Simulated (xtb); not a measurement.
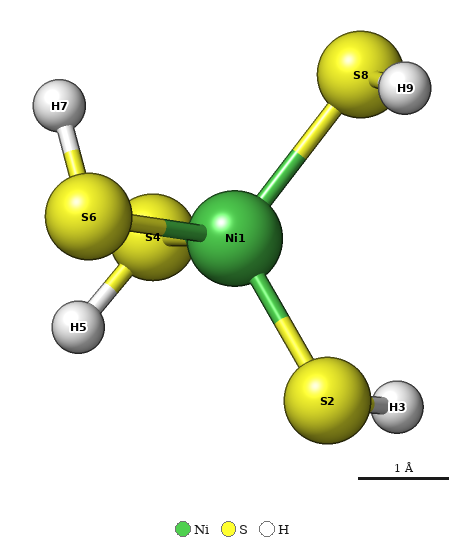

**Figure 1.** The starting structure (ball-and-stick view, seen at a tilt; atoms are numbered from 1 in the order of the input). Sticks mark near contacts.

**Geometry relaxation of NiH4S4 (charge −2) (part 1 of 3)**

- system: NiH4S4, charge −2, multiplicity 3
- method: GFN2-xTB (xtb 6.7.1)

Input (coord):
```
$coord
      0.087494319570      0.022204281964     -0.093390265079  ni
      3.051926588532     -0.076061476516     -2.966208611519  s
      4.955787864570      0.187668701437     -1.356256439644  h
      0.125666787288      3.304866430313      2.651625903552  s
     -0.232908744860      5.000933421687      0.792324369533  h
     -3.577780677231      0.063135749824     -2.437217577452  s
     -5.041845992285     -0.308932426854     -0.358254278707  h
      0.338109798218     -3.317357519997      2.754634874606  s
      0.407406055208     -5.034627238489      0.969505090978  h
$end
```

File xtb.inp:
```
$chrg -2
$spin 2
$opt
   hessian=lindh-d2
$end
```

Machine: 1 thread of Intel Xeon @ 2.50GHz (Skylake/Cascade Lake), 189 GiB of memory available, shared host.

Command:
```bash
xtb coord -I xtb.inp -o tight --gfn 2 > out.txt 2> xtb.err
```

What the program printed:
```
* xtb version 6.7.1
   ID    Z sym.   atoms
    1   28 ni     1
    2   16 s      2, 4, 6, 8
    3    1 h      3, 5, 7, 9

           -------------------------------------------------
          |                Calculation Setup                |
           -------------------------------------------------

          program call               : xtb coord -I xtb.inp -o tight --gfn 2
          coordinate file            : coord
          omp threads                :                     1

           -------------------------------------------------
          |                 G F N 2 - x T B                 |
           -------------------------------------------------

      * Hamiltonian:
        H0-scaling (s, p, d)           1.850000    2.230000    2.230000
        zeta-weighting                 0.500000
      * Dispersion:
        s8                             2.700000
        a1                             0.520000
        a2                             5.000000
        s9                             5.000000
      * Repulsion:
        kExp                           1.500000    1.000000
        rExp                           1.000000
      * Coulomb:
        alpha                          2.000000
        third order                    shell-resolved
        anisotropic                    true
        a3                             3.000000
        a5                             4.000000
        cn-shift                       1.200000
        cn-exp                         4.000000
        max-rad                        5.000000

          ...................................................
          :                      SETUP                      :
          :.................................................:
          :  # basis functions                  54          :
          :  # atomic orbitals                  49          :
          :  # shells                           19          :
          :  # electrons                        40          :
          :  max. iterations                   250          :
          :  Hamiltonian                  GFN2-xTB          :
          :  restarted?                      false          :
          :  GBSA solvation                  false          :
          :  PC potential                    false          :
          :  electronic temp.          300.0000000     K    :
          :  accuracy                    1.0000000          :
          :  -> integral cutoff          0.2500000E+02      :
          :  -> integral neglect         0.1000000E-07      :
          :  -> SCF convergence          0.1000000E-05 Eh   :
          :  -> wf. convergence          0.1000000E-03 e    :
          :  Broyden damping             0.4000000          :
          :  net charge                         -2          :
          :  unpaired electrons                  2          :
          ...................................................

 iter      E             dE          RMSdq      gap      omega  full diag
   1    -20.1231460 -0.201231E+02  0.922E+00    5.70       0.0  T
   2    -20.2224326 -0.992867E-01  0.475E+00    4.85       1.0  T
   3    -20.2336194 -0.111868E-01  0.279E+00    5.12       1.0  T
   4    -20.2372735 -0.365410E-02  0.116E+00    4.62       1.0  T
   5    -20.2420889 -0.481533E-02  0.322E-01    4.78       1.0  T
   6    -20.2420890 -0.170127E-06  0.264E-01    4.85       1.0  T
   7    -20.2422753 -0.186298E-03  0.104E-01    4.82       1.0  T
   8    -20.2422884 -0.130341E-04  0.825E-02    4.81       1.0  T
   9    -20.2423026 -0.142131E-04  0.324E-02    4.82       1.0  T
  10    -20.2423027 -0.108401E-06  0.182E-02    4.82       1.8  T
  11    -20.2423033 -0.603284E-06  0.841E-03    4.82       4.0  T
  12    -20.2423033  0.336353E-07  0.841E-03    4.82       4.0  T
  13    -20.2423034 -0.162293E-06  0.179E-03    4.82      18.7  T
  14    -20.2423034  0.919343E-09  0.168E-03    4.82      19.8  T
  15    -20.2423034 -0.833516E-08  0.341E-04    4.82      97.8  T
  16    -20.2423034  0.256062E-09  0.400E-04    4.82      83.3  T

   *** convergence criteria satisfied after 16 iterations ***

         #    Occupation            Energy/Eh            Energy/eV
      -------------------------------------------------------------
         1        2.0000           -0.3987810             -10.8514
       ...           ...                  ...                  ...
        15        2.0000           -0.0758815              -2.0648
        16        2.0000           -0.0666430              -1.8134
        17        2.0000           -0.0633576              -1.7240
        18        1.9999           -0.0573222              -1.5598
        19        1.9976           -0.0542106              -1.4751
        20        1.0021           -0.0426246              -1.1599
        21        1.0004           -0.0409833              -1.1152 (HOMO)
        22                          0.1361083               3.7037 (LUMO)
        23                          0.1378989               3.7524
        24                          0.1427459               3.8843
        25                          0.1502647               4.0889
        26                          0.2779567               7.5636
       ...                                ...                  ...
        49                          1.5834640              43.0882
      -------------------------------------------------------------
                  HL-Gap            0.1770916 Eh            4.8189 eV
             Fermi-level           -0.0004576 Eh           -0.0125 eV

 transition dipole moment (au) for excitation:          20          21
     X       Y       Z
  -0.0468   0.0014  -0.1905  total (au/Debye):    0.196   0.499
 dE (eV)             :    0.045
 oscillator strength :  0.59533E-04

 SCC (total)                   0 d,  0 h,  0 min,  0.042 sec
 SCC setup                      ...        0 min,  0.000 sec (  0.314%)
 Dispersion                     ...        0 min,  0.000 sec (  0.114%)
 classical contributions        ...        0 min,  0.000 sec (  0.053%)
 integral evaluation            ...        0 min,  0.007 sec ( 16.292%)
 iterations                     ...        0 min,  0.019 sec ( 44.173%)
 molecular gradient             ...        0 min,  0.009 sec ( 21.163%)
 printout                       ...        0 min,  0.007 sec ( 17.803%)

         :::::::::::::::::::::::::::::::::::::::::::::::::::::
         ::                     SUMMARY                     ::
         :::::::::::::::::::::::::::::::::::::::::::::::::::::
         :: total energy             -20.199145880663 Eh    ::
         :: gradient norm              0.033705980527 Eh/a0 ::
         :: HOMO-LUMO gap              4.818907551733 eV    ::
         ::.................................................::
         :: SCC energy               -20.242272890519 Eh    ::
         :: -> isotropic ES            0.374967217992 Eh    ::
         :: -> anisotropic ES         -0.025287229808 Eh    ::
         :: -> anisotropic XC          0.003878396867 Eh    ::
         :: -> dispersion             -0.011553468824 Eh    ::
         :: repulsion energy           0.043127009856 Eh    ::
         :: add. restraining           0.000000000000 Eh    ::
         :: total charge              -2.000000000000 e     ::
         :::::::::::::::::::::::::::::::::::::::::::::::::::::

      -----------------------------------------------------------
     |                   =====================                   |
     |                        A N C O P T                        |
     |                   =====================                   |
     |               Approximate Normal Coordinate               |
     |                Rational Function Optimizer                |
      -----------------------------------------------------------
      -----------------------------------------------------------
     |                   =====================                   |
     |                        A N C O P T                        |
     |                   =====================                   |
     |               Approximate Normal Coordinate               |
     |                Rational Function Optimizer                |
      -----------------------------------------------------------

          ...................................................
          :                      SETUP                      :
          :.................................................:
          :   optimization level             tight          :
          :   max. optcycles                   200          :
          :   ANC micro-cycles                  20          :
          :   degrees of freedom                21          :
          :.................................................:
          :   RF solver                   davidson          :
          :   write xtbopt.log                true          :
          :   linear?                        false          :
          :   energy convergence         0.1000000E-05 Eh   :
          :   grad. convergence          0.8000000E-03 Eh/α :
          :   maxmium RF displ.          1.0000000          :
          :   Hlow (freq-cutoff)         0.1000000E-01      :
          :   Hmax (freq-cutoff)         5.0000000          :
          :   S6 in model hess.         20.0000000          :
          ...................................................

generating ANC from exact Hessian ...
Using Lindh-Hessian
 Shifting diagonal of input Hessian by    9.9628139764930575E-003
 Lowest  eigenvalues of input Hessian
    0.000000    0.000000    0.000000    0.000000    0.000000    0.000000
    0.010000    0.010014    0.010047    0.010146    0.010195    0.010323
    0.010464    0.010514    0.010706    0.013387    0.013550    0.017387
 Highest eigenvalues
    0.139227    0.205682    0.748916    0.791562    0.848585    0.897254

........................................................................
.............................. CYCLE    1 ..............................
........................................................................

 iter      E             dE          RMSdq      gap      omega  full diag
   1    -20.2423034 -0.202423E+02  0.108E-04    4.82       0.0  T
   2    -20.2423034 -0.128750E-10  0.672E-05    4.82     496.2  T
   3    -20.2423034 -0.716582E-11  0.480E-05    4.82     694.3  T
     SCC iter.                  ...        0 min,  0.004 sec
     gradient                   ...        0 min,  0.008 sec
 * total energy  :   -20.1991459 Eh     change       -0.4343761E-09 Eh
   gradient norm :     0.0337060 Eh/α   predicted     0.0000000E+00 (-100.00%)
   displ. norm   :     0.3344685 α      lambda       -0.8255469E-02
   maximum displ.:     0.2744679 α      in ANC's #14, #10, #4, ...

........................................................................
.............................. CYCLE    2 ..............................
........................................................................

 iter      E             dE          RMSdq      gap      omega  full diag
   1    -20.2431628 -0.202432E+02  0.983E-01    5.07       0.0  T
   2    -20.2427662  0.396538E-03  0.654E-01    4.99       1.0  T
   3    -20.2433336 -0.567370E-03  0.549E-01    5.06       1.0  T
   4    -20.2439365 -0.602870E-03  0.151E-01    5.03       1.0  T
   5    -20.2439326  0.391581E-05  0.104E-01    5.03       1.0  T
   6    -20.2439492 -0.166727E-04  0.372E-02    5.03       1.0  T
   7    -20.2439506 -0.138067E-05  0.210E-02    5.03       1.6  T
   8    -20.2439509 -0.320814E-06  0.128E-02    5.02       2.6  T
   9    -20.2439510 -0.677309E-07  0.916E-03    5.03       3.6  T
  10    -20.2439511 -0.973244E-07  0.519E-03    5.03       6.4  T
  11    -20.2439511 -0.180758E-07  0.242E-03    5.02      13.7  T
  12    -20.2439511 -0.642456E-08  0.751E-04    5.02      44.4  T
  13    -20.2439511 -0.347072E-09  0.312E-04    5.02     106.9  T
     SCC iter.                  ...        0 min,  0.012 sec
     gradient                   ...        0 min,  0.008 sec
 * total energy  :   -20.2042718 Eh     change       -0.5125958E-02 Eh
   gradient norm :     0.0149363 Eh/α   predicted    -0.4589501E-02 ( -10.47%)
   displ. norm   :     0.2411135 α      lambda       -0.1481040E-02
   maximum displ.:     0.1539571 α      in ANC's #4, #14, #5, ...

........................................................................
.............................. CYCLE    3 ..............................
........................................................................

 iter      E             dE          RMSdq      gap      omega  full diag
   1    -20.2433300 -0.202433E+02  0.559E-01    5.09       0.0  T
   2    -20.2431962  0.133782E-03  0.398E-01    5.08       1.0  T
   3    -20.2434110 -0.214756E-03  0.269E-01    5.10       1.0  T
   4    -20.2435903 -0.179319E-03  0.854E-02    5.08       1.0  T
   5    -20.2436083 -0.180734E-04  0.492E-02    5.09       1.0  T
   6    -20.2436091 -0.703565E-06  0.262E-02    5.09       1.3  T
   7    -20.2436098 -0.778969E-06  0.167E-02    5.09       2.0  T
   8    -20.2436099 -0.942093E-07  0.915E-03    5.09       3.6  T
   9    -20.2436100 -0.986872E-07  0.614E-03    5.09       5.4  T
  10    -20.2436101 -0.390511E-07  0.282E-03    5.09      11.8  T
  11    -20.2436101 -0.884257E-08  0.145E-03    5.09      22.9  T
  12    -20.2436101 -0.159700E-08  0.309E-04    5.09     108.0  T
  13    -20.2436101 -0.731930E-10  0.132E-04    5.09     252.6  T
     SCC iter.                  ...        0 min,  0.013 sec
     gradient                   ...        0 min,  0.008 sec
 * total energy  :   -20.2052287 Eh     change       -0.9569100E-03 Eh
   gradient norm :     0.0098784 Eh/α   predicted    -0.7835702E-03 ( -18.11%)
   displ. norm   :     0.1969547 α      lambda       -0.5126585E-03
   maximum displ.:     0.1401376 α      in ANC's #4, #5, #8, ...

........................................................................
.............................. CYCLE    4 ..............................
........................................................................

 iter      E             dE          RMSdq      gap      omega  full diag
   1    -20.2439624 -0.202440E+02  0.372E-01    5.11       0.0  T
   2    -20.2439418  0.205803E-04  0.284E-01    5.11       1.0  T
   3    -20.2440627 -0.120841E-03  0.156E-01    5.12       1.0  T
   4    -20.2440833 -0.206482E-04  0.105E-01    5.11       1.0  T
   5    -20.2441122 -0.289033E-04  0.470E-02    5.12       1.0  T
   6    -20.2441127 -0.453275E-06  0.263E-02    5.12       1.3  T
   7    -20.2441134 -0.716449E-06  0.141E-02    5.12       2.4  T
   8    -20.2441135 -0.858957E-07  0.837E-03    5.12       4.0  T
   9    -20.2441135 -0.446280E-07  0.599E-03    5.12       5.6  T
  10    -20.2441136 -0.464651E-07  0.237E-03    5.12      14.1  T
  11    -20.2441136 -0.305646E-08  0.111E-03    5.12      29.9  T
  12    -20.2441136 -0.762654E-09  0.315E-04    5.12     105.9  T
  13    -20.2441136 -0.388702E-10  0.947E-05    5.12     352.1  T
     SCC iter.                  ...        0 min,  0.032 sec
     gradient                   ...        0 min,  0.014 sec
 * total energy  :   -20.2056093 Eh     change       -0.3805321E-03 Eh
   gradient norm :     0.0085841 Eh/α   predicted    -0.2662723E-03 ( -30.03%)
   displ. norm   :     0.2270308 α      lambda       -0.4269677E-03
   maximum displ.:     0.1529841 α      in ANC's #4, #10, #5, ...
```

Timing: the xtb run behind this (9 atoms in its input) needed 0.72 s on one thread of Intel Xeon at 2.5 GHz (Skylake/Cascade Lake). The machine was shared with other jobs, which can slow a run.
